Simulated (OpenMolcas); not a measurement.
**Run report: Pa⁴⁺ complex, multiconfigurational calculation**

- system: Pa⁴⁺ with 6 ligands (Cl; trigonal prism, 2.78 Å), neutralised by 6 outer point charges of +0.33 e, whose field is part of the energies.
- method: state-averaged CASSCF, active space 1 electron in the shell 5f, basis ANO-RCC-VDZP on the metal and ANO-RCC-VDZP on the ligands, DKH2 scalar Hamiltonian, spin-orbit coupling by RASSI with atomic mean-field integrals (OpenMolcas)

**Input**
```
&GATEWAY
Coord
7

Pa 0.0 0.0 0.0
Cl 2.206615 0.000000 1.690932
Cl -1.103307 1.910984 1.690932
Cl -1.103307 -1.910984 1.690932
Cl 2.206615 0.000000 -1.690932
Cl -1.103307 1.910984 -1.690932
Cl -1.103307 -1.910984 -1.690932
Basis=Pa.ANO-RCC-VDZP,Cl.ANO-RCC-VDZP
Group=NoSym
NoMove
AngMom=0.0 0.0 0.0
AMFI
RICD
XField
6 Angstrom 0
4.429105 0.000000 3.394029 0.333333
-2.214552 3.835716 3.394029 0.333333
-2.214552 -3.835716 3.394029 0.333333
4.429105 0.000000 -3.394029 0.333333
-2.214552 3.835716 -3.394029 0.333333
-2.214552 -3.835716 -3.394029 0.333333
&SEWARD
&RASSCF
FileOrb=start.orb
Symmetry=1
Spin=2
nActEl=1 0 0
Inactive=97
Ras2=7
CIRoot=7 7 1
SDav=7
CIMx=300
Iter=150 100
PrWF=0.3
OrbListing=Nothing
MaxOrb=0
LevShft=1.0
>>> COPY $Project.JobIph JOB001
&RASSI
NrOfJobIphs=1 7
1 2 3 4 5 6 7
IphNames
JOB001
EJob
SpinOrbit
DIPRint=1.0
SOCoupling=1000.0
Subsets=2
Property=9
'ANGMOM' 1 'ANGMOM' 2 'ANGMOM' 3 'MLTPL  1' 1 'MLTPL  1' 2 'MLTPL  1' 3
'AMFI' 1 'AMFI' 2 'AMFI' 3
SOProperty=3
'ANGMOM' 1 'ANGMOM' 2 'ANGMOM' 3
```

The file start.orb holds starting orbitals from an earlier step. A driver script formed the levels outside the program, from RASSI's spin-orbit matrix and the active-space energies, averaged over the components of each term or state.

Launched with:
```bash
OMP_NUM_THREADS=1 MOLCAS_MEM=2457 MOLCAS_PROJECT=a pymolcas a.inp > a.log  # once for each step of the input, in one work folder
```

**Output (extracts)**
```
--- SEWARD ---
Basis set label: PA.ANO-RCC...8S7P5D3F1G.

      Electronic valence basis set:
      ------------------
      Associated Effective Charge  91.000000 au
      Associated Actual Charge     91.000000 au
      Nuclear Model: Point charge

      Shell  nPrim  nBasis  Cartesian Spherical Contaminant
         s      27       8        X
         p      24       7        X
         d      18       5                 X
         f      14       3                 X
         g       6       1                 X
                  Relativistic Douglas-Kroll-Hess integrals:
                    - DKH order of Hamiltonian: 2
                    - DKH order of Properties : 0
                  Atomic mean-field integrals
--- RASSCF ---
Wave function specifications:
      -----------------------------

      Number of closed shell electrons         194
      Number of electrons in active shells       1
      Max number of holes in RAS1 space          0
      Max nr of electrons in RAS3 space          0
      Number of inactive orbitals               97
      Number of active orbitals                  7
      Number of secondary orbitals              88
      Spin quantum number                      0.5
      State symmetry                             1
Orbital specifications:
      -----------------------

      Symmetry species                           1
                                                 a
      Frozen orbitals                            0
      Inactive orbitals                         97
      Active orbitals                            7
      RAS1 orbitals                              0
      RAS2 orbitals                              7
      RAS3 orbitals                              0
      Secondary orbitals                        88
      Deleted orbitals                           0
      Number of basis functions                192
      Number of CSFs                             7
      Number of root(s) required                 7
      Iter CI   SX   CI       RASSCF       Energy    max ROT     max BLB   max BLB  Level Ln srch  Step   QN
          iter iter root      energy       change     param      element    value   shift minimum  type update
 Nr of preliminary CI iterations:   1
      Total energies have been shifted. Add               -29000.00 au
        1   1    9    0  -943.65968383    0.00E+00  -7.24E-02   43 129 1  1.83E-01*  0.89   0.00    SX    NO
        2   1    9    0  -944.16553125   -5.06E-01*  2.70E-02   48 117 1  8.64E-02*  0.96   0.00    SX    NO
        3   1    9    0  -944.29363377   -1.28E-01*  1.57E-02   48 117 1  5.17E-02*  1.00   0.00    SX    NO
        4   1    9    0  -944.33042295   -3.68E-02*  1.01E-02   48 117 1  3.09E-02*  1.01   0.00    SX    NO
        5   1    8    0  -944.34366110   -1.32E-02*  1.30E-02   48 117 1  1.89E-02*  1.02   2.50    LS   YES
        6   1    8    0  -944.35149706   -7.84E-03*  9.38E-03   42 128 1 -1.04E-02*  1.03   1.21    QN   YES
        7   1    8    0  -944.35301818   -1.52E-03*  6.15E-03   42 128 1 -4.90E-03*  1.03   1.68    LS   YES
        8   1    8    0  -944.35331700   -2.99E-04* -3.77E-03   91 184 1 -3.28E-03*  1.03   1.04    QN   YES
        9   1    7    0  -944.35357060   -2.54E-04* -2.30E-03   64 157 1 -1.94E-03*  1.03   1.62    LS   YES
       10   1    7    0  -944.35361352   -4.29E-05*  2.70E-03   43 129 1  1.45E-03*  1.03   1.01    QN   YES
        ...
       19   1    5    0  -944.35368408   -4.14E-08* -3.42E-04   18 138 1  2.56E-05   1.03   2.27    LS   YES
       20   1    5    0  -944.35368410   -1.59E-08*  1.35E-04   32 136 1 -9.49E-05   1.03   0.89    QN   YES
       21   1    5    0  -944.35368411   -1.21E-08* -2.15E-04   33 137 1 -3.02E-05   1.03   1.59    QN   YES
       22   1    4    0  -944.35368412   -5.63E-09  -9.21E-05   34 138 1  1.36E-05   1.03   1.43    QN   YES
      Convergence after 22 iterations
       23   1    4    0  -944.35368412   -1.09E-09  -9.21E-05   34 138 1  1.21E-05   1.03   1.43    QN   YES
      Natural orbitals and occupation numbers for root  1
      sym 1:  -0.000000  -0.000000  -0.000000   0.000000   0.000000   0.000000   1.000000
      Natural orbitals and occupation numbers for root  2
      sym 1:   1.000000   0.000000   0.000000   0.000000   0.000000   0.000000  -0.000000
      Natural orbitals and occupation numbers for root  3
      sym 1:   0.000000   0.000000   0.000000   0.000000   1.000000   0.000000   0.000000
::    RASSCF root number  1 Total energy: -29944.35839618
::    RASSCF root number  2 Total energy: -29944.35716514
::    RASSCF root number  3 Total energy: -29944.35308059
::    RASSCF root number  4 Total energy: -29944.35308058
::    RASSCF root number  5 Total energy: -29944.35278737
::    RASSCF root number  6 Total energy: -29944.35063948
::    RASSCF root number  7 Total energy: -29944.35063948
--- RASSI ---
SPIN-FREE ENERGIES:
  (Shifted by EMIN (a.u.) =     -29944.3583961756)

 SF State       Relative EMIN(au)   Rel lowest level(eV)    D:o, cm**(-1)

     1             0.0000000000        0.0000000000              0.0000
     2             0.0012310356        0.0334981852            270.1811
     3             0.0053155889        0.1446445435           1166.6369
     4             0.0053155953        0.1446447180           1166.6383
     5             0.0056088028        0.1526232992           1230.9899
     6             0.0077566932        0.2110703735           1702.3974
     7             0.0077566940        0.2110703959           1702.3976
     Dipole printing threshold changed to   1.00000000E+00

++ Dipole transition strengths (spin-free states):
   -----------------------------------------------
     for osc. strength at least  1.00000000E+00

  ( Max oscillator strength is only    1.3886619137228253E-006 )
--
Eigenvalues of complex Hamiltonian:
   -----------------------------------
  (Shifted by EMIN (a.u.) =     -29944.3583961756)

 SO State       Relative EMIN(au)   Rel lowest level(eV)    D:o, cm**(-1)

     1            -0.0141415551        0.0000000000              0.0000
     2            -0.0141415551        0.0000000000              0.0000
     3            -0.0101584281        0.1083864076            874.1953
     4            -0.0101584281        0.1083864076            874.1953
     5            -0.0084594738        0.1546173078           1247.0727
     6            -0.0084594738        0.1546173078           1247.0727
     7             0.0122775131        0.7188994681           5798.3152
     8             0.0122775131        0.7188994681           5798.3152
     9             0.0171143284        0.8505159182           6859.8735
    10             0.0171143284        0.8505159182           6859.8735
    11             0.0178140003        0.8695549610           7013.4337
    12             0.0178140003        0.8695549610           7013.4337
    13             0.0185380250        0.8892566757           7172.3388
    14             0.0185380250        0.8892566757           7172.3388
Weights of the five most important spin-orbit-free states for each spin-orbit state.

 SO State  Total energy (au)           Spin-free states, spin, and weights
 -------------------------------------------------------------------------------------------------------
    1        -0.014142       1 0.5  0.4741    2 0.5  0.4314    6 0.5  0.0473    7 0.5  0.0473    5 0.5  0.0000
    2        -0.014142       1 0.5  0.4741    2 0.5  0.4314    6 0.5  0.0473    7 0.5  0.0473    5 0.5  0.0000
    3        -0.010158       5 0.5  0.4219    3 0.5  0.2891    4 0.5  0.2891    6 0.5  0.0000    7 0.5  0.0000
    4        -0.010158       5 0.5  0.4219    3 0.5  0.2891    4 0.5  0.2891    6 0.5  0.0000    7 0.5  0.0000
    5        -0.008459       6 0.5  0.3377    7 0.5  0.3377    4 0.5  0.1623    3 0.5  0.1623    5 0.5  0.0000
    6        -0.008459       6 0.5  0.3377    7 0.5  0.3377    4 0.5  0.1623    3 0.5  0.1623    5 0.5  0.0000
    7         0.012278       2 0.5  0.5127    1 0.5  0.4863    6 0.5  0.0005    7 0.5  0.0005    4 0.5  0.0000
    8         0.012278       2 0.5  0.5127    1 0.5  0.4863    6 0.5  0.0005    7 0.5  0.0005    4 0.5  0.0000
    9         0.017114       5 0.5  0.5781    3 0.5  0.2109    4 0.5  0.2109    7 0.5  0.0000    6 0.5  0.0000
   10         0.017114       5 0.5  0.5781    3 0.5  0.2109    4 0.5  0.2109    7 0.5  0.0000    6 0.5  0.0000
   11         0.017814       4 0.5  0.3377    3 0.5  0.3377    6 0.5  0.1623    7 0.5  0.1623    5 0.5  0.0000
   12         0.017814       4 0.5  0.3377    3 0.5  0.3377    6 0.5  0.1623    7 0.5  0.1623    5 0.5  0.0000
```

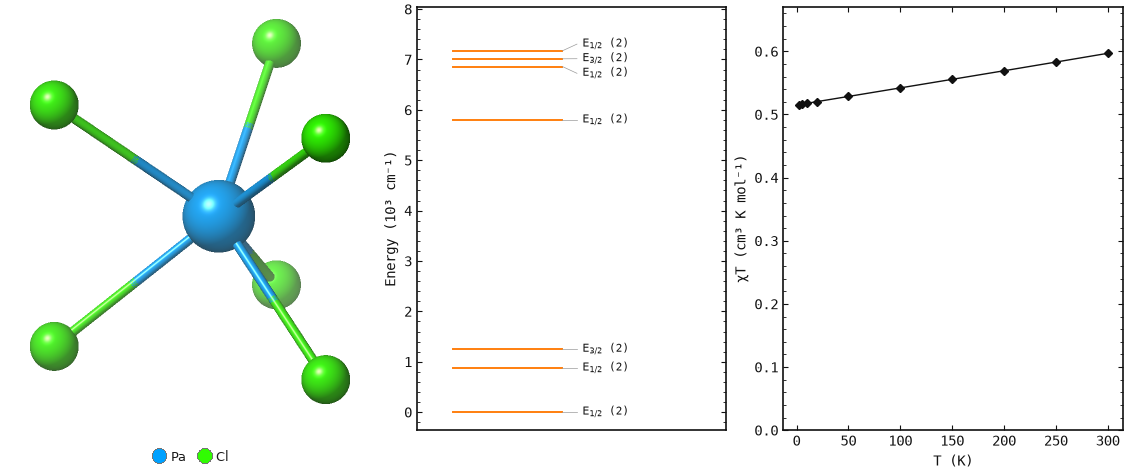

**Figure 1.** Pa⁴⁺ (5f) with 6 ligands, Cl⁻, at 2.78 Å (arrangement: trigonal prism, D3h), axial distortion 1.07, neutralised by outer point charges of +0.33 e, and its levels and susceptibility. Labels give the representation in O, Td, D4 or D3 as the site allows (double group for half-integer spin) where it could be assigned and, in brackets, the degeneracy; spin-free states, where drawn, share the zero of the spin-orbit levels. Powder susceptibility by Van Vleck's formula. The ground level is E₁/₂, a Kramers doublet, 100 % from states of spin multiplicity 2, effective J = 2.53, with |mJ| = 5/2 the largest share (100 %). Its principal g values are 0.05, 0.05 and 4.06, easy-axis. The next level lies at 874 cm⁻¹ (E₁/₂). The lowest J multiplet spreads over 1,250 cm⁻¹. χT is 0.516 cm³ K mol⁻¹ at 2 K and 0.597 at 300 K, an effective moment of 2.19 μB. The active orbitals hold 96 to 99 % metal character (Löwdin), and the Mulliken charge of the metal is +1.94.

**Key numbers**

- outcome: converged
- energy of the lowest spin-free term: −29944.35840 hartree
- energy of the lowest spin-orbit level: −29944.37254 hartree
- largest spread among components of a term: 0.0 cm⁻¹
- hardware: 1 thread of Arm Neoverse V1, 24 GiB of memory available, shared host
- wall time: 2.1 min
- peak memory: 1.3 GiB

**Remarks**

Limits: covalent bonds, ligand orbitals missing from the active space; distances are set from ionic radii, not optimised.
